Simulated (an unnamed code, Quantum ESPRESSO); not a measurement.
# CsSbSe3 (Pm-3m): zone-centre phonons, part 2 of 3

Which modes does CsSbSe3 (Pm-3m) have at the zone centre?

Quantum ESPRESSO 8.0 development, patched; DFT LDA, scalar-relativistic, plane waves, PseudoDojo norm-conserving pseudopotentials.

So far. Step 2 (A probe with smearing): No gap opens on this mesh, so smearing is kept; the start stands at -0.34 GPa. Step 4 (Ground state): The cell stands at -0.002 GPa, close enough for phonons. The relaxed cell has a = 5.324 Å (conventional setting).

The structure was built from a prototype and need not be the compound's stable phase.

### Step 5. Linear response at Γ

At q = 0 one unit cell holds all displacements; symmetry groups them into irreducible representations that are solved one by one. With smeared occupations no response to a homogeneous field can be asked.

Contents of ph.in:

```
phonons
 &inputph
    prefix='x',
    outdir='./tmp',
    fildyn='g.dyn',
    tr2_ph=1.0d-18,
    alpha_mix(1)=0.4,
    nmix_ph=8,
 /
0.000000000000 0.000000000000 0.000000000000
```

Run with:

```
$ OMP_NUM_THREADS=1 mpirun -n 4 ph.x -nk 4 -in ph.in > ph.out
```

What it wrote:

```text
[banners, grids, parts of the stress and lines that vanish by symmetry left out]
[banner, memory and clock lines left out]
Program PHONON v.8.0dev

     Dynamical matrices for q-points given in input
     (   1q-points):
       N         xq(1)         xq(2)         xq(3)
       1   0.000000000   0.000000000   0.000000000

     ./tmp/x.save/

     IMPORTANT: XC functional enforced from input :
     Exchange-correlation= PW
                           (   1   4   0   0   0   0   0)
     Any further DFT definition will be discarded
     Please, verify this is what you really want

     G-vector sticks info

     Reading collected, re-writing distributed wavefunctions in ./tmp/

     Number and degeneracy of irreps per q-point
       N         xq(1)         xq(2)         xq(3)   N irreps
       1   0.000000000   0.000000000   0.000000000       5
        3   3   3   3   3

     Calculation of q =    0.0000000   0.0000000   0.0000000

     phonons

     bravais-lattice index     =            1
     lattice parameter (alat)  =      10.0602  a.u.
     unit-cell volume          =    1018.1646 (a.u.)^3
     number of atoms/cell      =            5
     number of atomic types    =            3
     kinetic-energy cut-off    =      86.0000  Ry
     charge density cut-off    =     344.0000  Ry
     convergence threshold     =      1.0E-18
     beta                      =       0.4000
     number of iterations used =            8
     Exchange-correlation= PW
                           (   1   4   0   0   0   0   0)

     celldm(1)=   10.06019  celldm(2)=    0.00000  celldm(3)=    0.00000
     celldm(4)=    0.00000  celldm(5)=    0.00000  celldm(6)=    0.00000

     crystal axes: (cart. coord. in units of alat)
               a(1) = (  1.0000  0.0000  0.0000 )
               a(2) = (  0.0000  1.0000  0.0000 )
               a(3) = (  0.0000  0.0000  1.0000 )

     reciprocal axes: (cart. coord. in units 2 pi/alat)
               b(1) = (  1.0000  0.0000  0.0000 )
               b(2) = (  0.0000  1.0000  0.0000 )
               b(3) = (  0.0000  0.0000  1.0000 )

     Atoms inside the unit cell:

     Cartesian axes

     site n.  atom      mass           positions (alat units)
        1  Cs    132.9055   tau(    1) = (    0.00000    0.00000    0.00000  )
        2  Sb    121.7600   tau(    2) = (    0.50000    0.50000    0.50000  )
        3  Se     78.9710   tau(    3) = (    0.50000    0.50000    0.00000  )
        4  Se     78.9710   tau(    4) = (    0.50000    0.00000    0.50000  )
        5  Se     78.9710   tau(    5) = (    0.00000    0.50000    0.50000  )

     Computing dynamical matrix for
                    q = (   0.0000000   0.0000000   0.0000000 )

     49 Sym.Ops. (with q -> -q+G )

     G cutoff =  881.8825  ( 109607 G-vectors)     FFT grid: ( 60, 60, 60)

     number of k points=    20  Marzari-Vanderbilt smearing, width (Ry)=  0.0200
                       cart. coord. in units 2pi/alat
        k(    1) = (   0.0000000   0.0000000   0.0000000), wk =   0.0092593
        k(    2) = (   0.0000000   0.0000000   0.1666667), wk =   0.0555556
        k(    3) = (   0.0000000   0.0000000   0.3333333), wk =   0.0555556
        [... further k-points left out ...]

     PseudoPot. # 1 for Cs read from file:
     ./pseudo/Cs.upf
     Pseudo is Norm-conserving + core correction, Zval =  9.0
     Using radial grid of 2328 points,  8 beta functions with:
                l(1) =   0
                l(2) =   0
                l(3) =   1
                l(4) =   1
                l(5) =   2
                l(6) =   2
                l(7) =   3
                l(8) =   3

     PseudoPot. # 2 for Sb read from file:
     ./pseudo/Sb.upf
     Pseudo is Norm-conserving + core correction, Zval = 15.0
     Using radial grid of 1416 points,  6 beta functions with:
                l(1) =   0
                l(2) =   0
                l(3) =   1
                l(4) =   1
                l(5) =   2
                l(6) =   2

     PseudoPot. # 3 for Se read from file:
     ./pseudo/Se.upf
     Pseudo is Norm-conserving + core correction, Zval = 16.0
     Using radial grid of 1198 points,  6 beta functions with:
                l(1) =   0
                l(2) =   0
                l(3) =   1
                l(4) =   1
                l(5) =   2
                l(6) =   2

     Mode symmetry, O_h (m-3m)  point group:

     Atomic displacements:
     There are    5 irreducible representations

     Representation     1      3 modes -  To be done

     Representation     2      3 modes -  To be done

     Representation     3      3 modes -  To be done

     Representation     4      3 modes -  To be done

     Representation     5      3 modes -  To be done

     Alpha used in Ewald sum =   2.8000

     Representation #   1 modes #   1   2   3

     Self-consistent Calculation

     The passes end when |ddv_scf|^2 is under  2.6E-20 (on this mesh; tr2_ph alone asks  1.0E-18)
      iter #   1   av.it.:  10.1
      thresh= 1.000E-02 alpha_mix =  0.400 |ddv_scf|^2 =  1.271E-06
      iter #   2   av.it.:  17.6
      thresh= 1.128E-04 alpha_mix =  0.400 |ddv_scf|^2 =  8.703E-08
      iter #   3   av.it.:  17.9
      thresh= 2.950E-05 alpha_mix =  0.400 |ddv_scf|^2 =  1.516E-09
      iter #   4   av.it.:  18.7
      thresh= 3.894E-06 alpha_mix =  0.400 |ddv_scf|^2 =  1.890E-10
      iter #   5   av.it.:  18.0
      thresh= 1.375E-06 alpha_mix =  0.400 |ddv_scf|^2 =  1.641E-11
      iter #   6   av.it.:  17.9
      thresh= 4.051E-07 alpha_mix =  0.400 |ddv_scf|^2 =  3.730E-13
      iter #   7   av.it.:  18.7
      thresh= 6.107E-08 alpha_mix =  0.400 |ddv_scf|^2 =  6.925E-15
      iter #   8   av.it.:  18.8
      thresh= 8.322E-09 alpha_mix =  0.400 |ddv_scf|^2 =  7.717E-16
      iter #   9   av.it.:  19.3
      thresh= 2.778E-09 alpha_mix =  0.400 |ddv_scf|^2 =  2.572E-17
      iter #  10   av.it.:  18.6
      thresh= 5.072E-10 alpha_mix =  0.400 |ddv_scf|^2 =  7.866E-19
      iter #  11   av.it.:  19.1
      thresh= 8.869E-11 alpha_mix =  0.400 |ddv_scf|^2 =  1.696E-20

     End of self-consistent calculation

     Convergence has been achieved

     Representation #   2 modes #   4   5   6

     Self-consistent Calculation

     The passes end when |ddv_scf|^2 is under  2.6E-20 (on this mesh; tr2_ph alone asks  1.0E-18)
      iter #   1   av.it.:   7.6
      thresh= 1.000E-02 alpha_mix =  0.400 |ddv_scf|^2 =  1.122E-06
      iter #   2   av.it.:  17.1
      thresh= 1.059E-04 alpha_mix =  0.400 |ddv_scf|^2 =  8.789E-08
      iter #   3   av.it.:  17.6
      thresh= 2.965E-05 alpha_mix =  0.400 |ddv_scf|^2 =  9.374E-10
[...]
End of self-consistent calculation

     Convergence has been achieved

     Representation #   3 modes #   7   8   9

     Self-consistent Calculation

     The passes end when |ddv_scf|^2 is under  2.6E-20 (on this mesh; tr2_ph alone asks  1.0E-18)
[...]
End of self-consistent calculation

     Convergence has been achieved

     Representation #   4 modes #  10  11  12

     Self-consistent Calculation

     The passes end when |ddv_scf|^2 is under  2.6E-20 (on this mesh; tr2_ph alone asks  1.0E-18)
[...]
End of self-consistent calculation

     Convergence has been achieved

     Representation #   5 modes #  13  14  15

     Self-consistent Calculation

     The passes end when |ddv_scf|^2 is under  2.6E-20 (on this mesh; tr2_ph alone asks  1.0E-18)
[...]
iter #   4   av.it.:  18.2
      thresh= 2.378E-06 alpha_mix =  0.400 |ddv_scf|^2 =  2.943E-12
      iter #   5   av.it.:  18.4
      thresh= 1.716E-07 alpha_mix =  0.400 |ddv_scf|^2 =  3.068E-13
      iter #   6   av.it.:  18.4
      thresh= 5.539E-08 alpha_mix =  0.400 |ddv_scf|^2 =  1.093E-14
      iter #   7   av.it.:  19.0
      thresh= 1.046E-08 alpha_mix =  0.400 |ddv_scf|^2 =  8.582E-17
      iter #   8   av.it.:  18.4
      thresh= 9.264E-10 alpha_mix =  0.400 |ddv_scf|^2 =  8.970E-18
      iter #   9   av.it.:  19.0
      thresh= 2.995E-10 alpha_mix =  0.400 |ddv_scf|^2 =  8.538E-20
      iter #  10   av.it.:  19.1
      thresh= 2.922E-11 alpha_mix =  0.400 |ddv_scf|^2 =  2.633E-22

     End of self-consistent calculation

     Convergence has been achieved

     Number of q in the star =    1
     List of q in the star:
          1   0.000000000   0.000000000   0.000000000

     Diagonalizing the dynamical matrix

     q = (    0.000000000   0.000000000   0.000000000 )

 **************************************************************************
     freq (    1) =      -1.990572 [THz] =     -66.398345 [cm-1]
     freq (    2) =      -1.990572 [THz] =     -66.398345 [cm-1]
     freq (    3) =      -1.990572 [THz] =     -66.398345 [cm-1]
     freq (    4) =      -0.046617 [THz] =      -1.554966 [cm-1]
     freq (    5) =      -0.046617 [THz] =      -1.554966 [cm-1]
     freq (    6) =      -0.046617 [THz] =      -1.554966 [cm-1]
     freq (    7) =       0.788649 [THz] =      26.306515 [cm-1]
     freq (    8) =       0.788649 [THz] =      26.306515 [cm-1]
     freq (    9) =       0.788649 [THz] =      26.306515 [cm-1]
     freq (   10) =       2.056953 [THz] =      68.612565 [cm-1]
     freq (   11) =       2.056953 [THz] =      68.612565 [cm-1]
     freq (   12) =       2.056953 [THz] =      68.612565 [cm-1]
     freq (   13) =       3.813132 [THz] =     127.192401 [cm-1]
     freq (   14) =       3.813132 [THz] =     127.192401 [cm-1]
     freq (   15) =       3.813132 [THz] =     127.192401 [cm-1]
 **************************************************************************

     Mode symmetry, O_h (m-3m)  point group:

     freq (   1-   3) =        -66.4  [cm-1]   --> T_1u G_15  G_4- I
     freq (   4-   6) =         -1.6  [cm-1]   --> T_1u G_15  G_4- I
     freq (   7-   9) =         26.3  [cm-1]   --> T_2u G_25  G_5-
     freq (  10-  12) =         68.6  [cm-1]   --> T_1u G_15  G_4- I
     freq (  13-  15) =        127.2  [cm-1]   --> T_1u G_15  G_4- I
```

Hardware: 4 MPI ranks of Intel Xeon 6975P-C (Granite Rapids), shared host.

Numbers from this step:

```
largest acoustic frequency at the zone centre before the sum rule : -1.55 cm⁻¹
highest optical zone-centre mode (no LO-TO term)                  : 127.2 cm⁻¹
lowest optical zone-centre mode                                   : -66.4 cm⁻¹
```

The acoustic modes at Γ come out as far as 1.6 cm⁻¹ from zero, where they should vanish, a small numerical error. The lowest optical mode is imaginary, 66i cm⁻¹, an instability at this level and on this k mesh.

### Step 6. Zone-centre analysis

A rigid shift of the crystal must cost nothing, but grids and finite bases break this; the acoustic sum rule is imposed before the matrix is diagonalised again.

Contents of dynmat.in:

```
 &input
    fildyn='g.dyn',
    asr='simple',
    fileig='dynmat.eig',
 /
```

Run with:

```
$ dynmat.x -in dynmat.in > dynmat.out
```

What it wrote:

```text
[banner, memory and clock lines left out]
Program DYNMAT v.8.0dev

     Reading Dynamical Matrix from file g.dyn
     ...Force constants read
     ...epsilon and Z* not read (not found on file)
     A direction for q was not specified:TO-LO splitting will be absent

     Polarizability (A^3 units)
     multiply by 1.000000 for Clausius-Mossotti correction (not under assume_isolated = 'mt')
         0.000000    0.000000    0.000000
         0.000000    0.000000    0.000000
         0.000000    0.000000    0.000000

     IR activities are in (D/A)^2/amu units

# mode   [cm-1]    [THz]      IR
    1    -66.39   -1.9905    0.0000
    2    -66.39   -1.9905    0.0000
    3    -66.39   -1.9905    0.0000
    4     -0.00   -0.0000    0.0000
    5      0.00    0.0000    0.0000
    6      0.00    0.0000    0.0000
    7     26.49    0.7943    0.0000
    8     26.49    0.7943    0.0000
    9     26.49    0.7943    0.0000
   10     68.63    2.0575    0.0000
   11     68.63    2.0575    0.0000
   12     68.63    2.0575    0.0000
   13    127.21    3.8137    0.0000
   14    127.21    3.8137    0.0000
   15    127.21    3.8137    0.0000

[end of the log left out, with the tail of the file of modes that dynmat.x writes under the same name]
```

This step gave:

```
lowest optical zone-centre mode : -66.39 cm⁻¹
```

Unit eigenvectors of the mass-weighted matrix after the sum rule; no LO-TO term. Modes at Γ, with each element's share of the kinetic energy (negative means imaginary):

```
mode  frequency (cm⁻¹)  Cs %  Sb %  Se %
   1             -66.4     4    49    48
   2             -66.4     4    49    48
   3             -66.4     4    49    48
   4               0.0    27    25    48
   5               0.0    27    25    48
   6               0.0    27    25    48
   7              26.5     0     0   100
   8              26.5     0     0   100
   9              26.5     0     0   100
  10              68.6    69     2    29
  11              68.6    69     2    29
  12              68.6    69     2    29
  13             127.2     0    25    75
  14             127.2     0    25    75
  15             127.2     0    25    75
```

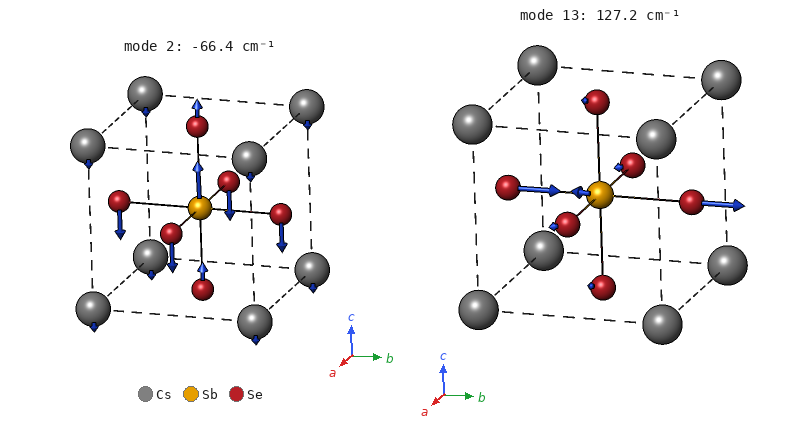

Displacement patterns of modes 2 and 13 at Γ; arrows are exaggerated. Some periodic images of atoms are drawn too.

The rule moves no optical mode by more than 0.2 cm⁻¹.

### Step 7. Sum rules set otherwise (asr crystal)

The rule can be imposed in more than one way; the choices should agree where the raw error is small.

Contents of dynmat.in:

```
 &input
    fildyn='g.dyn',
    asr='crystal',
    fileig='dynmat.eig',
 /
```

Run with:

```
$ dynmat.x -in dynmat.in > dynmat.out
```

What it wrote:

```text
[banner, memory and clock lines left out]
Program DYNMAT v.8.0dev

     Reading Dynamical Matrix from file g.dyn
     ...Force constants read
     ...epsilon and Z* not read (not found on file)
     Acoustic Sum Rule: || Z*(ASR) - Z*(orig)|| =    0.000000E+00
     Acoustic Sum Rule: ||dyn(ASR) - dyn(orig)||=    1.385529E-04
     A direction for q was not specified:TO-LO splitting will be absent

     Polarizability (A^3 units)
     multiply by 1.000000 for Clausius-Mossotti correction (not under assume_isolated = 'mt')
         0.000000    0.000000    0.000000
         0.000000    0.000000    0.000000
         0.000000    0.000000    0.000000

     IR activities are in (D/A)^2/amu units

# mode   [cm-1]    [THz]      IR
    1    -66.39   -1.9903    0.0000
    2    -66.39   -1.9903    0.0000
    3    -66.39   -1.9903    0.0000
    4     -0.00   -0.0000    0.0000
    5     -0.00   -0.0000    0.0000
    6      0.00    0.0000    0.0000
    7     26.31    0.7886    0.0000
    8     26.31    0.7886    0.0000
    9     26.31    0.7886    0.0000
   10     68.62    2.0572    0.0000
   11     68.62    2.0572    0.0000
   12     68.62    2.0572    0.0000
   13    127.20    3.8132    0.0000
   14    127.20    3.8132    0.0000
   15    127.20    3.8132    0.0000

[end of the log left out, with the tail of the file of modes that dynmat.x writes under the same name]
```

Zone-centre frequencies as printed; negative means imaginary. Modes:

```
mode  frequency (cm⁻¹)
   1            -66.39
   2            -66.39
   3            -66.39
   4                 0
   5                 0
   6                 0
   7             26.31
   8             26.31
   9             26.31
  10             68.62
  11             68.62
  12             68.62
  13             127.2
  14             127.2
  15             127.2
```

Against the first rule no mode moves by more than 0.2 cm⁻¹.

### Step 8. Sum rules set otherwise: a sum rule for molecules or wires on a crystal

This rule also removes rotations, which suits molecules and not a crystal; it is tried to see the harm.

Contents of dynmat.in:

```
 &input
    fildyn='g.dyn',
    asr='zero-dim',
    fileig='dynmat.eig',
 /
```

Run with:

```
$ dynmat.x -in dynmat.in > dynmat.out
```

What it wrote:

```text
[banner, memory and clock lines left out]
Program DYNMAT v.8.0dev

     Reading Dynamical Matrix from file g.dyn
     ...Force constants read
     ...epsilon and Z* not read (not found on file)
     Warning: this looks like a crystal, not a molecule in a box: use asr = 'crystal'
     Acoustic Sum Rule: || Z*(ASR) - Z*(orig)|| =    0.000000E+00
     Acoustic Sum Rule: ||dyn(ASR) - dyn(orig)||=    6.974874E-02
     A direction for q was not specified:TO-LO splitting will be absent

     Polarizability (A^3 units)
     multiply by 1.000000 for Clausius-Mossotti correction (not under assume_isolated = 'mt')
         0.000000    0.000000    0.000000
         0.000000    0.000000    0.000000
         0.000000    0.000000    0.000000

     IR activities are in (D/A)^2/amu units

# mode   [cm-1]    [THz]      IR
    1    -66.39   -1.9903    0.0000
    2    -42.20   -1.2652    0.0000
    3    -42.20   -1.2652    0.0000
    4     -0.00   -0.0000    0.0000
    5     -0.00   -0.0000    0.0000
    6     -0.00   -0.0000    0.0000
    7      0.00    0.0000    0.0000
    8      0.00    0.0000    0.0000
    9      0.00    0.0000    0.0000
   10     54.42    1.6316    0.0000
   11     54.42    1.6316    0.0000
   12     68.62    2.0572    0.0000
   13    125.61    3.7656    0.0000
   14    125.61    3.7656    0.0000
   15    127.20    3.8132    0.0000

[end of the log left out, with the tail of the file of modes that dynmat.x writes under the same name]
```

Hardware: 1 thread.

The run ended normally, but on settings that are not sound.

The fault: a sum rule for molecules or wires on a crystal; 3 optical modes are projected out to zero frequency, as if they were rotations.

For a crystal the rule has to be 'simple' or 'crystal'.

Zone-centre frequencies as printed; negative means imaginary. Modes:

```
mode  frequency (cm⁻¹)
   1            -66.39
   2             -42.2
   3             -42.2
   4                 0
   5                 0
   6                 0
   7                 0
   8                 0
   9                 0
  10             54.42
  11             54.42
  12             68.62
  13             125.6
  14             125.6
  15             127.2
```

(Part 2 of 3 ends here.)

[Host names and launcher messages were left out of these logs when they were recorded.]

[Logs are printed without paths, hosts, clocks, repeated set-up lines and the standing remarks that a program may print on its own settings, such as how far it seeks lower states.]

[Hosts, paths, dates, database ids (printed as entryN), source tags and the programs' standing remarks are cut or masked in the printed files.]
